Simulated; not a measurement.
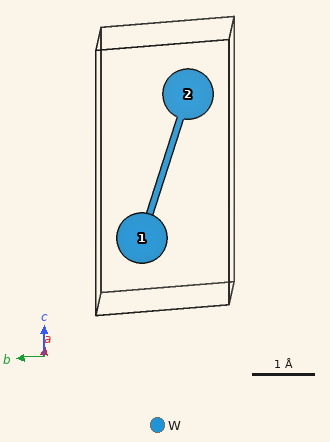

*The structure as given in the input (ball-and-stick view of the cell of the calculation, seen at an oblique angle; atoms are numbered from 1 in the order of the input).*

Near neighbours in the crystal (not all of them lie inside the picture): W has 12 W at 2.44 to 2.59 Å.

Geometry relaxation, with input and output: W (part 1 of 2)

- system: W (P6₃/mmc, 2 atoms in the cell)
- method: DFT, PBE, PAW with the program's default frozen-core files, scalar-relativistic, no spin polarisation

Its volume is 0.68 times that of the source entry. It belongs to a series of runs on one base structure; here: shape and atoms relaxed at 0.68 of the volume. Figures and captions count atoms from 1; the log counts them from 0 in places.

**The program's output**
```
Engine: dft, x86_64-unknown-linux-gnu
Pseudopotentials: kind: paw
Pseudopotential: W, paw, valence charge 14, recommended cutoff 420 eV (normal), W.paw
Functional definition: PBE
  parameter kappa = 0.804
  parameter beta = 0.06672455060314922
  exchange = pbe_x(kappa = kappa, mu = beta*pi^2/3)
  correlation = pbe_c(beta = beta)
Crystal: 2 atoms, lattice volume = 22.469 Å³
Basis set: ecut = 420 eV, 405 PW (Γ), exchange–correlation on 36×36×60 points (8 copies of the dense FFT grid, shifted against one another)
Bands: 18, of which v1, the nominal top of the filled ones, is band 14 counted from 1 (13 counted from 0)
Symmetry: 24 space group operations
Space group: P63/mmc (ITA 194), of the structure as read, at distance tolerance 2.8e-5 Å
k-points: 165 of 2601
Non-local potential: W, projectors of the file, l = 0: 3, l = 1: 2, l = 2: 2, l = 3: 1
PAW form: soft (Blöchl's): semilocal exchange-correlation on the pseudo side does not see the compensation charge
PAW one-centre angular grid: W, 590 points (default); XC on 64 Gauss nodes
Initial density: superposition of atomic densities (neutral atoms: chi_scale 0, normalization atom), corrected by the library's trained network
Initial wavefunctions: pseudopotential atomic-orbital guess
Functional: x = pbe(κ = 0.804, μ = 0.2195149727645171), c = pbe(β = 0.06672455060314922)
SCF iter   1: F=—  HF=-20763.132861 eV  |F-HF|=—  |Δ(HF+E_count)|=         —  Δρ=1.41e-2  dr2=2.92e-2  ethr=1.77e-3  ⟨swp⟩=5.1  Hψ=14225  notcnv=0
preconditioner: auto → none  [metal: Δε(μ)=0.030 eV  Ē_g=7.848 eV  σ=0.100 eV  W_gap=0.07  n_scr=2 (ndim 8)  ℏωp=27.1 eV  f_vac=0.000  D(μ)=1.49/eV (n_scr^D=22)  sad-step TF]
SCF iter   2: F=—  HF=-20763.127437 eV  |F-HF|=—  |Δ(HF+E_count)|=   5.42e-3  Δρ=8.45e-3  dr2=1.09e-2  ethr=1.04e-4  ⟨swp⟩=1.0  Hψ=4290  notcnv=0
SCF iter   3: F=—  HF=-20763.124258 eV  |F-HF|=—  |Δ(HF+E_count)|=   3.18e-3  Δρ=4.46e-4  dr2=1.62e-5  ethr=3.89e-5  ⟨swp⟩=2.5  Hψ=4512  notcnv=0
SCF iter   4: F=—  HF=-20763.124289 eV  |F-HF|=—  |Δ(HF+E_count)|=   3.10e-5  Δρ=1.15e-4  dr2=1.98e-6  ethr=5.80e-8  ⟨swp⟩=2.0  Hψ=5418  notcnv=0
iter 5 did not close the SCF: its close was put off for the readings that it lacked (scf_convergence_deferred on its scf_iter line)
SCF iter   5: F=-20763.124288 eV  HF=-20763.124288 eV  |F-HF|=1.09e-9  |Δ(HF+E_count)|=   8.24e-7  Δρ=1.90e-5  dr2=1.82e-8  ethr=7.07e-9  ⟨swp⟩=2.0  Hψ=4932  notcnv=0
SCF iter   6: F=-20763.124288 eV  HF=-20763.124288 eV  |F-HF|=1.46e-11  |Δ(HF+E_count)|=   1.20e-9  Δρ=1.59e-6  dr2=1.72e-10  ethr=6.52e-11  ⟨swp⟩=5.7  Hψ=17491  notcnv=0
SCF 1 converged in 6 iterations: F = -20763.124288 eV  dr2 = 1.72e-10
  greatest PAW one-centre occupation: 0.999 electrons in one spin orbital (limit 2), on the W atom at site 1 (counted from 0), in its partial waves of l = 0
relax step   1: F+E_penalty+E_count = -20763.12428836 eV  Δ(F+E_penalty+E_count) = +0.000e0 eV  max|allowed force component| = 6.245e-17 eV/Å  Δτ_max = 0.0000 Å  P = +230.037 GPa  Ω = 22.469 Å³  fix = [volume]  reactions: volume +230.037 GPa  (6 SCF iters, accepted)
Basis set: ecut = 420 eV, 427 PW (Γ), exchange–correlation on 36×36×60 points (8 copies of the dense FFT grid, shifted against one another)
Initial density: handed on by an earlier stage of this run
Initial wavefunctions: those handed on with the density
iter 1 solved again at ethr=1.32e-4 eV; its pass at ethr=3.10e-3 eV (dr2=3.71e-2 eV) is discarded
SCF iter   1: F=—  HF=-20763.277723 eV  |F-HF|=—  |Δ(HF+E_count)|=         —  Δρ=1.61e-2  dr2=3.80e-2  ethr=1.32e-4  ⟨swp⟩=1.0  Hψ=18334  notcnv=0
preconditioner: auto → none  [metal: Δε(μ)=0.021 eV  Ē_g=7.805 eV  σ=0.100 eV  W_gap=0.05  n_scr=2 (ndim 8)  ℏωp=27.1 eV  f_vac=0.000  D(μ)=1.75/eV (n_scr^D=22)]
SCF iter   2: F=—  HF=-20763.264547 eV  |F-HF|=—  |Δ(HF+E_count)|=   1.32e-2  Δρ=5.89e-3  dr2=3.31e-3  ethr=1.32e-4  ⟨swp⟩=2.2  Hψ=3883  notcnv=0
SCF iter   3: F=—  HF=-20763.263712 eV  |F-HF|=—  |Δ(HF+E_count)|=   8.35e-4  Δρ=1.18e-3  dr2=8.10e-5  ethr=1.18e-5  ⟨swp⟩=2.4  Hψ=4334  notcnv=0
SCF iter   4: F=—  HF=-20763.263721 eV  |F-HF|=—  |Δ(HF+E_count)|=   8.48e-6  Δρ=3.77e-5  dr2=8.39e-8  ethr=2.89e-7  ⟨swp⟩=1.0  Hψ=2977  notcnv=0
iter 5 did not close the SCF: its close was put off for the readings that it lacked (scf_convergence_deferred on its scf_iter line)
SCF iter   5: F=-20763.263721 eV  HF=-20763.263721 eV  |F-HF|=6.37e-10  |Δ(HF+E_count)|=   9.47e-9  Δρ=4.35e-6  dr2=1.93e-9  ethr=2.99e-10  ⟨swp⟩=2.2  Hψ=5444  notcnv=0
SCF iter   6: F=-20763.263721 eV  HF=-20763.263721 eV  |F-HF|=3.27e-11  |Δ(HF+E_count)|=  1.64e-10  Δρ=8.16e-7  dr2=6.33e-11  ethr=6.91e-12  ⟨swp⟩=5.1  Hψ=16272  notcnv=0
SCF 2 converged in 6 iterations: F = -20763.263721 eV  dr2 = 6.33e-11
relax step   2: F+E_penalty+E_count = -20763.26372062 eV  Δ(F+E_penalty+E_count) = -1.394e-1 eV  max|allowed force component| = 4.163e-17 eV/Å  Δτ_max = 0.0000 Å  P = +223.218 GPa  Ω = 22.469 Å³  energy of the carried Pulay correction = +4.704e-6 eV  fix = [volume]  reactions: volume +223.218 GPa  (6 SCF iters, dr2 threshold 2.00e-7 eV, accepted)
iter 1 solved again at ethr=8.72e-6 eV; its pass at ethr=3.10e-3 eV (dr2=2.44e-3 eV) is discarded
SCF iter   1: F=—  HF=-20763.274286 eV  |F-HF|=—  |Δ(HF+E_count)|=         —  Δρ=4.10e-3  dr2=2.48e-3  ethr=8.72e-6  ⟨swp⟩=1.2  Hψ=16985  notcnv=0
preconditioner: auto → none  [metal: Δε(μ)=0.036 eV  Ē_g=7.817 eV  σ=0.100 eV  W_gap=0.09  n_scr=2 (ndim 8)  ℏωp=27.1 eV  f_vac=0.000  D(μ)=1.69/eV (n_scr^D=22)]
SCF iter   2: F=—  HF=-20763.273418 eV  |F-HF|=—  |Δ(HF+E_count)|=   8.68e-4  Δρ=1.47e-3  dr2=2.10e-4  ethr=8.72e-6  ⟨swp⟩=2.3  Hψ=4017  notcnv=0
SCF iter   3: F=—  HF=-20763.273358 eV  |F-HF|=—  |Δ(HF+E_count)|=   5.93e-5  Δρ=2.91e-4  dr2=5.01e-6  ethr=7.49e-7  ⟨swp⟩=2.3  Hψ=3940  notcnv=0
SCF iter   4: F=—  HF=-20763.273364 eV  |F-HF|=—  |Δ(HF+E_count)|=   5.53e-6  Δρ=1.00e-5  dr2=9.03e-9  ethr=1.79e-8  ⟨swp⟩=1.1  Hψ=3019  notcnv=0
iter 5 did not close the SCF: its close was put off for the readings that it lacked (scf_convergence_deferred on its scf_iter line)
SCF iter   5: F=-20763.273364 eV  HF=-20763.273364 eV  |F-HF|=2.26e-10  |Δ(HF+E_count)|=   3.87e-9  Δρ=1.73e-6  dr2=3.59e-10  ethr=3.22e-11  ⟨swp⟩=2.1  Hψ=5304  notcnv=0
SCF iter   6: F=-20763.273364 eV  HF=-20763.273364 eV  |F-HF|=3.64e-12  |Δ(HF+E_count)|=  1.24e-10  Δρ=3.30e-7  dr2=4.28e-12  ethr=1.28e-12  ⟨swp⟩=4.8  Hψ=15203  notcnv=0
SCF 3 converged in 6 iterations: F = -20763.273364 eV  dr2 = 4.28e-12
relax step   3: F+E_penalty+E_count = -20763.27336386 eV  Δ(F+E_penalty+E_count) = -9.643e-3 eV  max|allowed force component| = 2.313e-16 eV/Å  Δτ_max = 0.0000 Å  P = +222.017 GPa  Ω = 22.469 Å³  energy of the carried Pulay correction = +5.717e-6 eV  fix = [volume]  reactions: volume +222.017 GPa  (6 SCF iters, dr2 threshold 2.00e-7 eV, accepted)
Basis set: ecut = 420 eV, 439 PW (Γ), exchange–correlation on 36×36×60 points (8 copies of the dense FFT grid, shifted against one another)
iter 1 solved again at ethr=3.60e-5 eV; its pass at ethr=3.10e-3 eV (dr2=1.01e-2 eV) is discarded
SCF iter   1: F=—  HF=-20763.280372 eV  |F-HF|=—  |Δ(HF+E_count)|=         —  Δρ=8.39e-3  dr2=1.05e-2  ethr=3.60e-5  ⟨swp⟩=1.2  Hψ=17201  notcnv=0
preconditioner: auto → none  [metal: Δε(μ)=0.016 eV  Ē_g=7.830 eV  σ=0.100 eV  W_gap=0.04  n_scr=2 (ndim 8)  ℏωp=27.1 eV  f_vac=0.000  D(μ)=1.50/eV (n_scr^D=22)]
SCF iter   2: F=—  HF=-20763.276643 eV  |F-HF|=—  |Δ(HF+E_count)|=   3.73e-3  Δρ=2.97e-3  dr2=9.10e-4  ethr=3.60e-5  ⟨swp⟩=2.1  Hψ=3797  notcnv=0
SCF iter   3: F=—  HF=-20763.276384 eV  |F-HF|=—  |Δ(HF+E_count)|=   2.59e-4  Δρ=5.56e-4  dr2=1.80e-5  ethr=3.25e-6  ⟨swp⟩=2.4  Hψ=4580  notcnv=0
SCF iter   4: F=—  HF=-20763.276382 eV  |F-HF|=—  |Δ(HF+E_count)|=   1.47e-6  Δρ=2.37e-5  dr2=4.57e-8  ethr=6.43e-8  ⟨swp⟩=1.1  Hψ=3023  notcnv=0
iter 5 did not close the SCF: its close was put off for the readings that it lacked (scf_convergence_deferred on its scf_iter line)
SCF iter   5: F=-20763.276382 eV  HF=-20763.276382 eV  |F-HF|=1.46e-11  |Δ(HF+E_count)|=   1.60e-8  Δρ=4.94e-6  dr2=1.67e-9  ethr=1.63e-10  ⟨swp⟩=2.0  Hψ=5384  notcnv=0
SCF iter   6: F=-20763.276382 eV  HF=-20763.276382 eV  |F-HF|=0.00e0  |Δ(HF+E_count)|=  2.47e-10  Δρ=7.96e-7  dr2=4.78e-11  ethr=5.96e-12  ⟨swp⟩=4.9  Hψ=15863  notcnv=0
SCF 4 converged in 6 iterations: F = -20763.276382 eV  dr2 = 4.78e-11
relax step   4: F+E_penalty+E_count = -20763.27638236 eV  Δ(F+E_penalty+E_count) = -3.019e-3 eV  max|allowed force component| = 9.252e-17 eV/Å  Δτ_max = 0.0000 Å  P = +220.577 GPa  Ω = 22.469 Å³  energy of the carried Pulay correction = +8.057e-6 eV  fix = [volume]  reactions: volume +220.577 GPa  (6 SCF iters, dr2 threshold 2.00e-7 eV, accepted)
iter 1 solved again at ethr=8.30e-6 eV; its pass at ethr=3.10e-3 eV (dr2=2.32e-3 eV) is discarded
SCF iter   1: F=—  HF=-20763.280420 eV  |F-HF|=—  |Δ(HF+E_count)|=         —  Δρ=3.84e-3  dr2=2.27e-3  ethr=8.30e-6  ⟨swp⟩=1.2  Hψ=17245  notcnv=0
preconditioner: auto → none  [metal: Δε(μ)=0.008 eV  Ē_g=7.820 eV  σ=0.100 eV  W_gap=0.02  n_scr=2 (ndim 8)  ℏωp=27.1 eV  f_vac=0.000  D(μ)=1.55/eV (n_scr^D=22)]
SCF iter   2: F=—  HF=-20763.279599 eV  |F-HF|=—  |Δ(HF+E_count)|=   8.21e-4  Δρ=1.33e-3  dr2=1.84e-4  ethr=8.12e-6  ⟨swp⟩=2.3  Hψ=3985  notcnv=0
SCF iter   3: F=—  HF=-20763.279546 eV  |F-HF|=—  |Δ(HF+E_count)|=   5.23e-5  Δρ=2.57e-4  dr2=3.77e-6  ethr=6.58e-7  ⟨swp⟩=2.4  Hψ=3887  notcnv=0
iter 4 did not close the SCF: its close was put off for the readings that it lacked (scf_convergence_deferred on its scf_iter line)
SCF iter   4: F=-20763.279546 eV  HF=-20763.279546 eV  |F-HF|=5.38e-10  |Δ(HF+E_count)|=   2.70e-7  Δρ=8.45e-6  dr2=5.60e-9  ethr=1.35e-8  ⟨swp⟩=1.2  Hψ=3021  notcnv=0
iter 5 did not close the SCF: its close was put off for the readings that it lacked (scf_convergence_deferred on its scf_iter line)
SCF iter   5: F=-20763.279546 eV  HF=-20763.279546 eV  |F-HF|=5.82e-11  |Δ(HF+E_count)|=   2.33e-9  Δρ=8.73e-7  dr2=1.07e-10  ethr=2.00e-11  ⟨swp⟩=2.2  Hψ=5393  notcnv=0
SCF iter   6: F=-20763.279546 eV  HF=-20763.279546 eV  |F-HF|=0.00e0  |Δ(HF+E_count)|=  2.91e-11  Δρ=2.20e-7  dr2=2.76e-12  ethr=1.00e-12  ⟨swp⟩=4.8  Hψ=14693  notcnv=0
SCF 5 converged in 6 iterations: F = -20763.279546 eV  dr2 = 2.76e-12
relax step   5: F+E_penalty+E_count = -20763.27954605 eV  Δ(F+E_penalty+E_count) = -3.164e-3 eV  max|allowed force component| = 5.551e-17 eV/Å  Δτ_max = 0.0000 Å  P = +221.023 GPa  Ω = 22.469 Å³  energy of the carried Pulay correction = +6.910e-6 eV  fix = [volume]  reactions: volume +221.023 GPa  (6 SCF iters, dr2 threshold 2.00e-7 eV, accepted)
iter 1 solved again at ethr=3.60e-7 eV; its pass at ethr=3.10e-3 eV (dr2=1.01e-4 eV) is discarded
SCF iter   1: F=—  HF=-20763.279824 eV  |F-HF|=—  |Δ(HF+E_count)|=         —  Δρ=9.82e-4  dr2=1.47e-4  ethr=3.60e-7  ⟨swp⟩=2.1  Hψ=16669  notcnv=0
preconditioner: auto → none  [metal: Δε(μ)=0.005 eV  Ē_g=7.825 eV  σ=0.100 eV  W_gap=0.01  n_scr=2 (ndim 8)  ℏωp=27.1 eV  f_vac=0.000  D(μ)=1.53/eV (n_scr^D=22)]
SCF iter   2: F=—  HF=-20763.279773 eV  |F-HF|=—  |Δ(HF+E_count)|=   5.08e-5  Δρ=3.39e-4  dr2=1.18e-5  ethr=3.60e-7  ⟨swp⟩=2.5  Hψ=4570  notcnv=0
SCF iter   3: F=—  HF=-20763.279769 eV  |F-HF|=—  |Δ(HF+E_count)|=   3.54e-6  Δρ=6.74e-5  dr2=2.63e-7  ethr=4.23e-8  ⟨swp⟩=2.3  Hψ=3906  notcnv=0
iter 4 did not close the SCF: its close was put off for the readings that it lacked (scf_convergence_deferred on its scf_iter line)
SCF iter   4: F=-20763.279769 eV  HF=-20763.279769 eV  |F-HF|=1.64e-10  |Δ(HF+E_count)|=   2.64e-8  Δρ=2.43e-6  dr2=6.31e-10  ethr=9.39e-10  ⟨swp⟩=1.2  Hψ=3062  notcnv=0
iter 5 did not close the SCF: its close was put off for the readings that it lacked (scf_convergence_deferred on its scf_iter line)
SCF iter   5: F=-20763.279769 eV  HF=-20763.279769 eV  |F-HF|=1.09e-11  |Δ(HF+E_count)|=  3.67e-10  Δρ=3.25e-7  dr2=1.25e-11  ethr=2.25e-12  ⟨swp⟩=2.2  Hψ=5226  notcnv=0
SCF iter   6: F=-20763.279769 eV  HF=-20763.279769 eV  |F-HF|=7.28e-12  |Δ(HF+E_count)|=  7.28e-12  Δρ=7.88e-8  dr2=2.92e-13  ethr=1.00e-12  ⟨swp⟩=4.8  Hψ=12931  notcnv=0
SCF 6 converged in 6 iterations: F = -20763.279769 eV  dr2 = 2.92e-13
relax step   6: F+E_penalty+E_count = -20763.27976928 eV  Δ(F+E_penalty+E_count) = -2.232e-4 eV  max|allowed force component| = 6.245e-17 eV/Å  Δτ_max = 0.0000 Å  P = +220.869 GPa  Ω = 22.469 Å³  energy of the carried Pulay correction = +7.188e-6 eV  fix = [volume]  reactions: volume +220.869 GPa  (6 SCF iters, dr2 threshold 2.00e-7 eV, accepted)
Initial wavefunctions: pseudopotential atomic-orbital guess (no wavefunctions were taken with the density)
iter 1 solved again at ethr=5.23e-8 eV; its pass at ethr=3.10e-3 eV (dr2=1.46e-5 eV) is discarded
SCF iter   1: F=—  HF=-20763.280090 eV  |F-HF|=—  |Δ(HF+E_count)|=         —  Δρ=3.96e-4  dr2=2.88e-6  ethr=5.23e-8  ⟨swp⟩=3.3  Hψ=21007  notcnv=0
preconditioner: auto → none  [metal: Δε(μ)=0.009 eV  Ē_g=7.825 eV  σ=0.100 eV  W_gap=0.02  n_scr=2 (ndim 8)  ℏωp=27.1 eV  f_vac=0.000  D(μ)=1.52/eV (n_scr^D=22)]
SCF iter   2: F=—  HF=-20763.280105 eV  |F-HF|=—  |Δ(HF+E_count)|=   1.53e-5  Δρ=1.95e-4  dr2=6.48e-7  ethr=1.03e-8  ⟨swp⟩=1.0  Hψ=2971  notcnv=0
SCF iter   3: F=—  HF=-20763.280109 eV  |F-HF|=—  |Δ(HF+E_count)|=   4.46e-6  Δρ=1.08e-5  dr2=3.13e-9  ethr=2.31e-9  ⟨swp⟩=2.6  Hψ=4702  notcnv=0
iter 4 did not close the SCF: its close was put off for the readings that it lacked (scf_convergence_deferred on its scf_iter line)
SCF iter   4: F=-20763.280109 eV  HF=-20763.280109 eV  |F-HF|=1.09e-10  |Δ(HF+E_count)|=   1.28e-8  Δρ=1.41e-6  dr2=9.85e-11  ethr=1.12e-11  ⟨swp⟩=2.6  Hψ=5061  notcnv=0
iter 5 did not close the SCF: its close was put off for the readings that it lacked (scf_convergence_deferred on its scf_iter line)
SCF iter   5: F=-20763.280109 eV  HF=-20763.280109 eV  |F-HF|=0.00e0  |Δ(HF+E_count)|=  1.02e-10  Δρ=1.08e-7  dr2=8.53e-13  ethr=1.00e-12  ⟨swp⟩=1.0  Hψ=2973  notcnv=0
SCF iter   6: F=-20763.280109 eV  HF=-20763.280109 eV  |F-HF|=7.28e-12  |Δ(HF+E_count)|=  7.28e-12  Δρ=2.11e-8  dr2=2.08e-14  ethr=1.00e-12  ⟨swp⟩=4.3  Hψ=12380  notcnv=0
SCF 7 converged in 6 iterations: F = -20763.280109 eV  dr2 = 2.08e-14
relax step   7: F+E_penalty+E_count = -20763.28010937 eV  Δ(F+E_penalty+E_count) = -3.401e-4 eV  max|allowed force component| = 5.782e-17 eV/Å  Δτ_max = 0.0000 Å  P = +220.849 GPa  Ω = 22.469 Å³  fix = [volume]  reactions: volume +220.849 GPa  stress off target by 7.38e-2 GPa on what of the cell is left free  SCF on the basis re-selected at this cell (its energy is not comparable with the rows above)  (6 SCF iters)
```

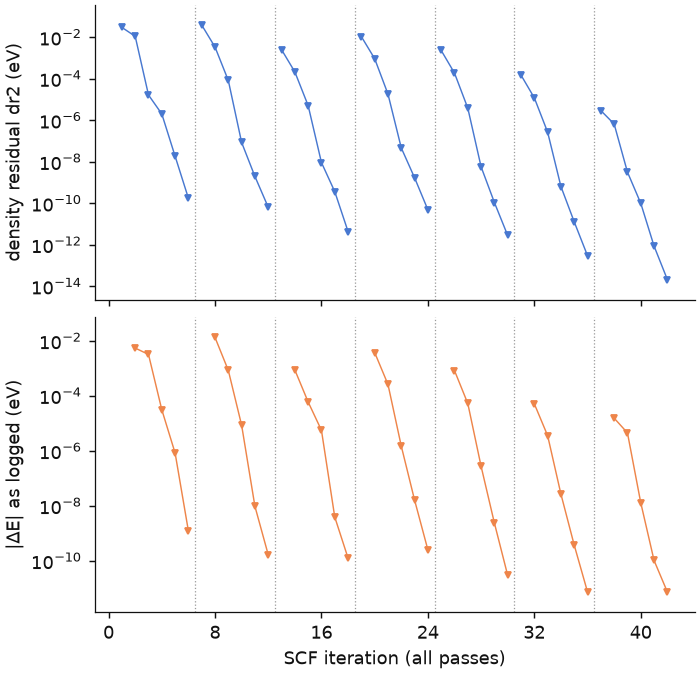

*Convergence of the self-consistent field: density residual dr2 and size of the energy change against the SCF iteration. The dotted lines part the SCF passes of the relaxation: geometry steps, rejected trials and re-solves on a re-selected basis.*

The 7 passes take 6 iterations each, 42 in all.

The run behind this (2 atoms in its input) needed 18 s on one thread of Intel Xeon Platinum 8488C (Sapphire Rapids), with a peak memory of 0.41 GiB. The command was `dft run input.yaml --threads 1 --pin off --max-ram 2048MiB --backend cpu --events-out ev --progress --plain --runs-dir out`. The host was shared, so the time is rough. The program was a development build.
